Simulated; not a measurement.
## Electronic structure of C$_{2}$H$_{8}$GeO (SMILES CC[O][GeH3]) in real space

Input file:

```
crystal:
  periodic: [false, false, false]
  atoms:
    - {symbol: C, position_ang: [-1.130133, 1.565170, 0.244004]}
    - {symbol: C, position_ang: [-0.118528, 0.469332, 0.474448]}
    - {symbol: O, position_ang: [-0.077298, -0.364018, -0.664329]}
    - {symbol: Ge, position_ang: [1.049836, -1.740047, -0.651196]}
    - {symbol: H, position_ang: [-2.120129, 1.138913, 0.070270]}
    - {symbol: H, position_ang: [-1.183493, 2.226837, 1.112214]}
    - {symbol: H, position_ang: [-0.855255, 2.159368, -0.629693]}
    - {symbol: H, position_ang: [-0.392601, -0.111380, 1.368375]}
    - {symbol: H, position_ang: [0.871877, 0.908850, 0.667896]}
    - {symbol: H, position_ang: [2.487708, -1.210606, -0.480307]}
    - {symbol: H, position_ang: [0.849615, -2.427802, -2.004306]}
    - {symbol: H, position_ang: [0.695300, -2.669716, 0.526523]}
basis:
  gaussian: {orbitals: def2-TZVPP}
hamiltonian: {xc: pbe0, dispersion: d4}
output: {orbitals: {seedname: orbitals}}
```

Command:

```sh
dft run in.yaml --threads 4 --pin off --events-out ev --progress --plain --max-ram 10444MiB
```

Geometry: PBE0-D4/def2-TZVP.

Theory: RKS PBE0-D4/def2-TZVPP.

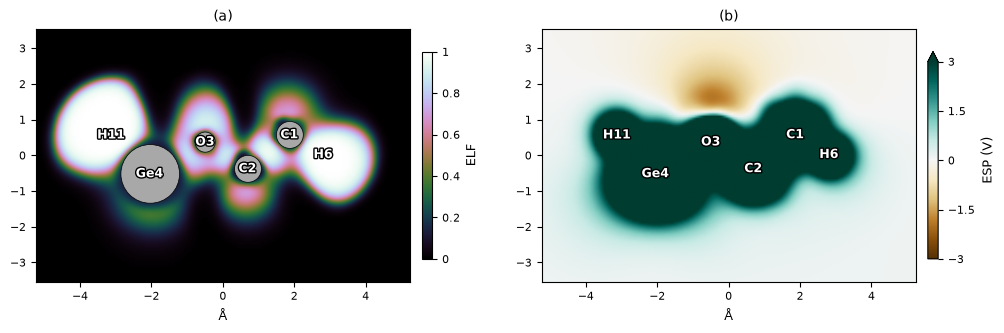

Figure 1. (a) ELF; (b) molecular electrostatic potential on the plane of atoms C1, C2 and O3. Grey discs cover the atomic cores in the ELF map.

Q: What does the map show?

A: The section cuts through C, O, Ge and H sites. C–O (1.41 Å): the ELF peaks at about 0.85 between the atoms: a shared but strongly polarised pair. C–C (1.51 Å): the ELF peaks at about 0.95 between the atoms (a shared electron pair). Ge–O (1.78 Å): the ELF peaks at about 0.85 in the valence shell of O, 0.6 Å from its nucleus, and is about 0.35 at the midpoint. C–H (1.09 Å): the ELF climbs to about 1 towards the hydrogen, as it does in any bond to H (an ordinary covalent bond to hydrogen). Ge–H (1.53 Å): the ELF climbs to about 1 towards the hydrogen. The ELF also peaks beside O3, away from the bonds: lone-pair regions. In this plane, outside the dense part of the molecule, the potential is most negative (−1.9 V) near O3.

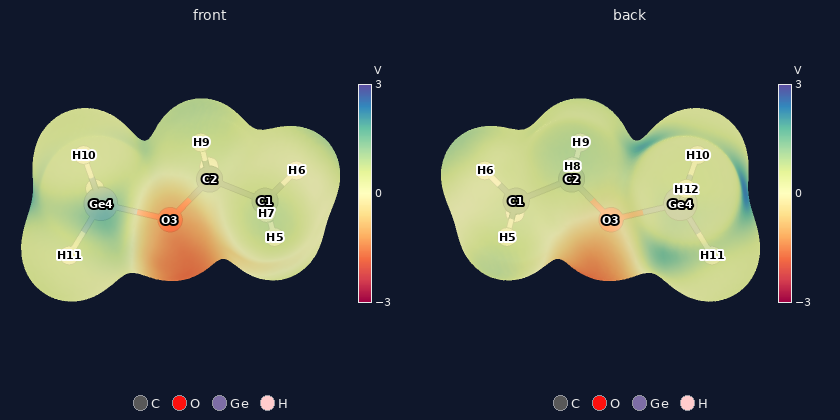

Figure 2. The molecular electrostatic potential painted on the density surface at 0.004 e/bohr³, seen from the front and from behind; the colour scale runs from red (negative) to blue (positive).

Q: Which sites attract a positive test charge, and which a negative one?

A: A positive charge is drawn to the negative regions and a negative charge to the positive ones. The most negative region (about −1.7 V, or −39 kcal/mol for a unit charge) lies over O3, the most positive (about +2.2 V, or +51 kcal/mol for a unit charge) over Ge4. O3 is a likely acceptor of a hydrogen bond.

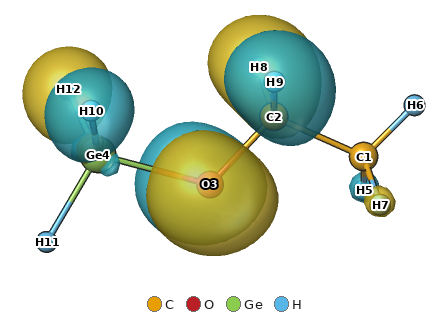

Figure 3. The HOMO at ±0.1 Å⁻³ᐟ² (yellow and cyan are the two phases), seen across its widest extent.

Q: Where does this orbital lie, and at what energy?

A: Its weight (Hirshfeld) is mainly on O3 (about 55 %), C2 (about 10 %), Ge4 (about 10 %), H8 (about 5 %) and H9 (about 5 %). Its energy is −7.69 eV.

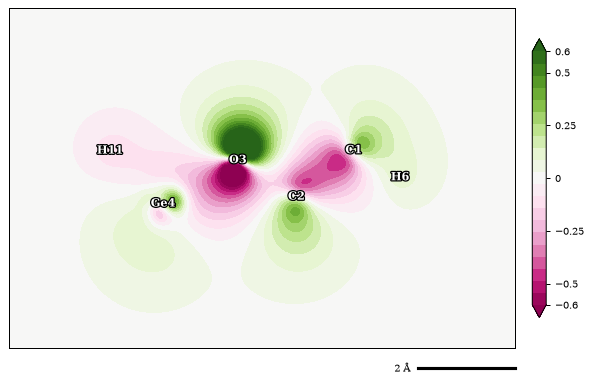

Figure 4. The HOMO−1 on the plane of atoms C2, C1 and H6 (values in Å⁻³ᐟ²; the overall sign is arbitrary).

Q: What is the character of this orbital?

A: By Hirshfeld shares it lies mainly on O3 (about 50 %), C2 (about 15 %), Ge4 (about 10 %) and C1 (about 10 %). Its energy is −8.57 eV.

Run time: the PBE0-D4/def2-TZVPP single point behind this (12 atoms in its input) needed 3.3 s of wall time on 4 threads of Arm Neoverse V1. The host was shared, so the time is rough. The program was a development build.
